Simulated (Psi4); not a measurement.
# C2H4O2 (glycolaldehyde) at B3LYP/6-31G(d) (spherical functions)

What is the vertical electron affinity of C2H4O2 (glycolaldehyde) at B3LYP/6-31G* (spherical functions)? 

The results are computed with Psi4 1.11.

2 further runs of the same task are left out: 2 set aside as unsound or not needed.

## (1) The molecule

C2H4O2: 8 atoms, total charge 0, spin state singlet. SMILES: `O=CCO`. Geometry: relaxed at PBE0-D4/def2-TZVP. This is one conformer, not always the lowest.

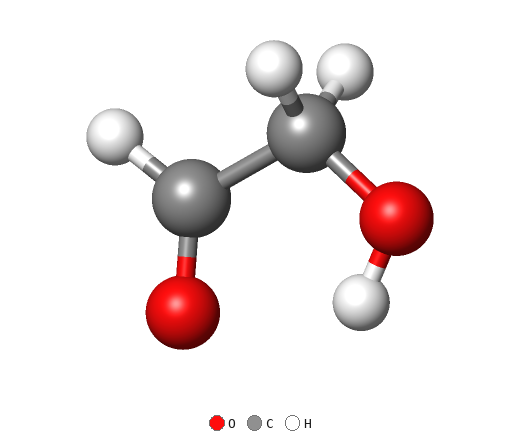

The structure, seen from a chosen angle (oxygen red, carbon grey, hydrogen white).

## (2) Energy and gradient at B3LYP/6-31G(d) (spherical functions)

The input, input.json:

```json
{
 "schema_name": "qcschema_input",
 "schema_version": 1,
 "molecule": {
  "schema_name": "qcschema_molecule",
  "schema_version": 2,
  "symbols": ["O", "C", "C", "O", "H", "H", "H", "H"],
  "geometry": [-1.28010048, -0.34941036, -2.98179885, 0.35148906, 0.55180003, -1.68110036, 0.46241598, 0.07785672, 1.10492287, -1.48891521, -1.46869514, 1.92279633, 1.84739626, 1.77426386, -2.48650163, 2.32587491, -0.75041024, 1.52708768, 0.42556632, 1.92827654, 2.05904559, -2.46968307, -1.87177373, 0.43010167],
  "molecular_charge": 0,
  "molecular_multiplicity": 1,
  "fix_symmetry": "c1",
  "fix_com": true,
  "fix_orientation": true
 },
 "driver": "gradient",
 "model": {
  "method": "b3lyp",
  "basis": "6-31G*"
 },
 "keywords": {
  "reference": "rks",
  "puream": true,
  "e_convergence": 1e-09,
  "d_convergence": 1e-08,
  "scf_type": "pk",
  "dft_radial_points": 99,
  "dft_spherical_points": 590,
  "scf_properties": ["QUADRUPOLE", "WIBERG_LOWDIN_INDICES", "LOWDIN_CHARGES"]
 }
}
```

Command:

```
$ psi4 --qcschema input.json -n 1 --memory 1600MB
```

stdout:

```text
[...]
  Running in c1 symmetry.
[...]
  Nuclear repulsion =  120.277890991645947
[...]
  Multiplicity = 1
[...]
  Nalpha       = 16
  Nbeta        = 16
[...]
    Number of basis functions: 64
[...]
   @RKS iter   1:  -228.81441737472250   -2.58713e-01   1.11713e-02 ADIIS/DIIS
[...]
   @RKS iter  12:  -229.03122677622673   -5.68434e-14   1.17045e-09 DIIS
[...]
    Orbital Energies [Eh]
    ---------------------
    Doubly Occupied:
       1A    -19.171119     2A    -19.141839     3A    -10.288920
       4A    -10.244108     5A     -1.081944     6A     -1.028096
       7A     -0.744399     8A     -0.597963     9A     -0.531412
      10A     -0.489578    11A     -0.483542    12A     -0.434316
      13A     -0.392729    14A     -0.359313    15A     -0.281356
      16A     -0.278584
[...]
  @RKS Final Energy:  -229.03122677622673
   => Energetics <=
    Nuclear Repulsion Energy =            120.2778909916459469
    One-Electron Energy =                -550.3503112252703886
    Two-Electron Energy =                 224.9420140464324902
    DFT Exchange-Correlation Energy =     -23.9008205890348009
    Empirical Dispersion Energy =           0.0000000000000000
    VV10 Nonlocal Energy =                  0.0000000000000000
    Total Energy =                       -229.0312267762267311
[...]
 Multipole Moments:
 ------------------------------------------------------------------------------------
     Multipole            Electronic (a.u.)      Nuclear  (a.u.)        Total (a.u.)
 ------------------------------------------------------------------------------------
 L = 1.  Multiply by 2.5417464519 to convert [e a0] to [Debye]
 Dipole X            :         15.8510567          -15.1395409            0.7115158
 Dipole Y            :         10.1969837           -9.6865471            0.5104366
 Dipole Z            :         10.3689866          -10.3993518           -0.0303652
 Magnitude           :                                                    0.8761976
 L = 2.  Multiply by 1.3450342976 to convert [e a0^2] to [Debye ang]
 Quadrupole XX       :        -64.6247881           47.9714527          -16.6533354
 Quadrupole XY       :        -29.1883899           29.4277719            0.2393820
[...]
  -Total Gradient:
     Atom            X                  Y                   Z
    ------   -----------------  -----------------  -----------------
       1        0.014641740329     0.008078601626     0.011740140580
       2       -0.012590928561    -0.008334480917    -0.003163882758
       3       -0.004358485110    -0.002209980569    -0.004100496421
       4        0.002471093519     0.003373985436    -0.008246819106
       5       -0.001374211154    -0.001067410268     0.000493017189
       6       -0.002131886608     0.000412173009    -0.000977718076
       7       -0.000521996534    -0.001866716055    -0.001444839022
       8        0.003868886650     0.001617680968     0.005695874797
[...]
```

The result, in JSON:

```text
{
 "driver": "gradient",
 "model": {
  "method": "b3lyp",
  "basis": "6-31G*"
 },
 "success": true,
 "return_result": [0.014641740329226438, 0.008078601625763793, 0.011740140580223213, -0.012590928561118042, -0.008334480916772774, -0.0031638827580214857, -0.004358485110271069, -0.002209980569370721, -0.004100496420792455, 0.0024710935189644415, 0.0033739854362288962, -0.008246819106420278, -0.001374211153654853, -0.0010674102680169467, 0.0004930171891844998, -0.0021318866076381893, 0.00041217300907718524, -0.0009777180755003237, -0.0005219965340277476, -0.0018667160548819506, -0.0014448390223102958, 0.003868886649795178, 0.0016176809678378826, 0.005695874796565414],
 "properties": {
  "calcinfo_nbasis": 64,
  "calcinfo_nmo": 64,
  "calcinfo_nalpha": 16,
  "calcinfo_nbeta": 16,
  "calcinfo_natom": 8,
  "nuclear_repulsion_energy": 120.27789099164595,
  "return_energy": -229.03122677622673,
  "return_gradient": [0.014641740329226438, 0.008078601625763793, 0.011740140580223213, -0.012590928561118042, -0.008334480916772774, -0.0031638827580214857, -0.004358485110271069, -0.002209980569370721, -0.004100496420792455, 0.0024710935189644415, 0.0033739854362288962, -0.008246819106420278, -0.001374211153654853, -0.0010674102680169467, 0.0004930171891844998, -0.0021318866076381893, 0.00041217300907718524, -0.0009777180755003237, -0.0005219965340277476, -0.0018667160548819506, -0.0014448390223102958, 0.003868886649795178, 0.0016176809678378826, 0.005695874796565414],
  "scf_one_electron_energy": -550.3503112252704,
  "scf_two_electron_energy": 224.9420140464325,
  "scf_xc_energy": -23.9008205890348,
  "scf_dipole_moment": [0.7115158158067185, 0.51043658549818, -0.03036517968360286],
  "scf_total_energy": -229.03122677622673,
  "scf_total_gradient": [0.014641740329226438, 0.008078601625763793, 0.011740140580223213, -0.012590928561118042, -0.008334480916772774, -0.0031638827580214857, -0.004358485110271069, -0.002209980569370721, -0.004100496420792455, 0.0024710935189644415, 0.0033739854362288962, -0.008246819106420278, -0.001374211153654853, -0.0010674102680169467, 0.0004930171891844998, -0.0021318866076381893, 0.00041217300907718524, -0.0009777180755003237, -0.0005219965340277476, -0.0018667160548819506, -0.0014448390223102958, 0.003868886649795178, 0.0016176809678378826, 0.005695874796565414],
  "scf_iterations": 12
 }
}
```

Wall time 8.7 s (1 thread of AMD EPYC 9R45 (Zen 5), shared host); peak memory 1 GiB.

## (3) The doublet anion, same level

The input, c2h4o2.dat:

```
memory 1600 MB

molecule {
  -1 2
  O     -0.677400    -0.184900    -1.577900
  C      0.186000     0.292000    -0.889600
  C      0.244700     0.041200     0.584700
  O     -0.787900    -0.777200     1.017500
  H      0.977600     0.938900    -1.315800
  H      1.230800    -0.397100     0.808100
  H      0.225200     1.020400     1.089600
  H     -1.306900    -0.990500     0.227600
  symmetry c1
  no_reorient
  no_com
}

set {
  basis                6-31G*
  reference            uks
  puream               true
  e_convergence        1e-09
  d_convergence        1e-08
  scf_type             pk
  dft_radial_points    99
  dft_spherical_points 590
  maxiter              200
}

e, wfn = gradient('b3lyp', return_wfn=True)
oeprop(wfn, 'QUADRUPOLE', 'WIBERG_LOWDIN_INDICES', 'LOWDIN_CHARGES')
```

Command:

```
$ psi4 c2h4o2.dat c2h4o2.out -n 1
```

c2h4o2.out, shortened:

```text
[...]
  Running in c1 symmetry.
[...]
  Nuclear repulsion =  120.277890897721306
[...]
  Multiplicity = 2
[...]
  Nalpha       = 17
  Nbeta        = 16
[...]
    Number of basis functions: 64
[...]
   @UKS iter   1:  -228.57925484803732   -2.35507e-02   1.40060e-02 ADIIS/DIIS
[...]
   @UKS iter  15:  -228.96149242723439   -4.83169e-13   3.39914e-09 DIIS
[...]
   @S^2 Observed:                7.532430047E-01
[...]
  @UKS Final Energy:  -228.96149242723439
   => Energetics <=
    Nuclear Repulsion Energy =            120.2778908977213064
    One-Electron Energy =                -559.0830189803580197
    Two-Electron Energy =                 234.0478599451977004
    DFT Exchange-Correlation Energy =     -24.2042242897953841
    Empirical Dispersion Energy =           0.0000000000000000
    VV10 Nonlocal Energy =                  0.0000000000000000
    Total Energy =                       -228.9614924272343899
[...]
  -Total Gradient:
     Atom            X                  Y                   Z
    ------   -----------------  -----------------  -----------------
       1        0.121828736734     0.068684718454     0.090252247594
       2       -0.097039197903    -0.055913933603    -0.066078891594
       3       -0.015803902555    -0.014707836225     0.018021810823
       4        0.009519830243     0.011818787978    -0.025603510758
       5       -0.008840382406    -0.005915649303    -0.001818237597
       6       -0.008253967993     0.007165961780    -0.015960612938
       7        0.000813796765    -0.005643440346    -0.018474774126
       8       -0.002220653359    -0.005484553925     0.019656395597
[...]
 Multipole Moments:
 ------------------------------------------------------------------------------------
     Multipole            Electronic (a.u.)      Nuclear  (a.u.)        Total (a.u.)
[...]
```

Run time: 17 s. Hardware: 1 thread of AMD EPYC 9R45 (Zen 5), shared host; peak memory 1 GiB.

## (4) What came out

Level: B3LYP/6-31G* (spherical functions).

| quantity | value |
| --- | --- |
| singlet C2H4O2: total energy | -229.03123 Eh |
| singlet C2H4O2: dipole moment | 2.23 D |
| singlet C2H4O2: HOMO energy | -7.58 eV |
| singlet C2H4O2: LUMO energy | -1.01 eV |
| singlet C2H4O2: HOMO–LUMO gap | 6.57 eV |
| singlet C2H4O2: largest force on an atom | 1.051 eV/Å |
| doublet anion: total energy | -228.96149 Eh |
| doublet anion: HOMO energy (highest over α and β) | 4.82 eV |
| doublet anion: LUMO energy (lowest over α and β) | 8.32 eV |
| doublet anion: ⟨S²⟩ | 0.753 |
| doublet anion: largest force on an atom | 8.559 eV/Å |
| vertical electron affinity (to the doublet anion) | -1.898 eV |

**Reading.** The anion lies 1.90 eV (44 kcal/mol) above the neutral: the electron isn't bound at this level, and such a value depends on the basis. Without diffuse functions anions come out too high. The largest force (singlet C2H4O2) is 1.05 eV/Å: the shape isn't a stationary point for this species at this level. The HOMO (doublet anion) lies at positive energy, 4.82 eV; only total energies tell whether the electron is bound.
